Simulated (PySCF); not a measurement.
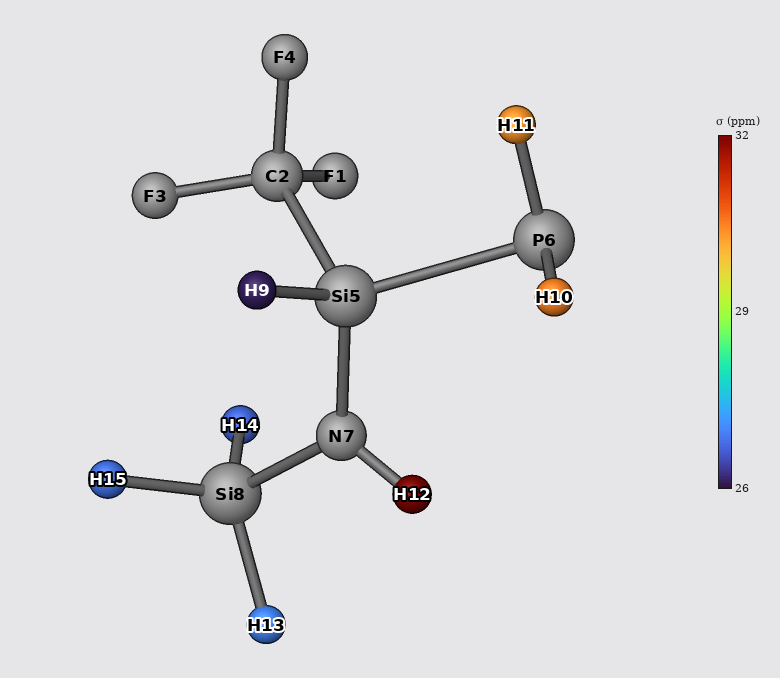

Atoms are coloured by their isotropic NMR shieldings (H only, the others grey). Geometry: an end point of a reaction path computed with GFN2-xTB. Properties computed with GIAO PBE0/pcSseg-1 NMR shielding, non-relativistic, gas phase (PySCF 2.14.0).

**Which H atom is the most shielded (lowest chemical shift)?**

H12 (31.94 ppm).

**Which H atom is the least shielded (highest chemical shift)?**

H9 (26.13 ppm).

**How wide is the range of H shifts?**

5.81 ppm.

Give the isotropic NMR shieldings of the H atoms atom by atom.

| atom | σ (ppm) |
| --- | --- |
| H9 | 26.13 |
| H10 | 30.45 |
| H11 | 30.31 |
| H12 | 31.94 |
| H13 | 27.04 |
| H14 | 26.77 |
| H15 | 26.87 |

The PBE0/pcSseg-1 NMR shielding run behind this (15 atoms in its input) took 21 s of wall time on one thread of Intel Xeon Platinum 8581C, with a peak memory of 0.96 GiB. The host was shared with other jobs, which can slow a run.
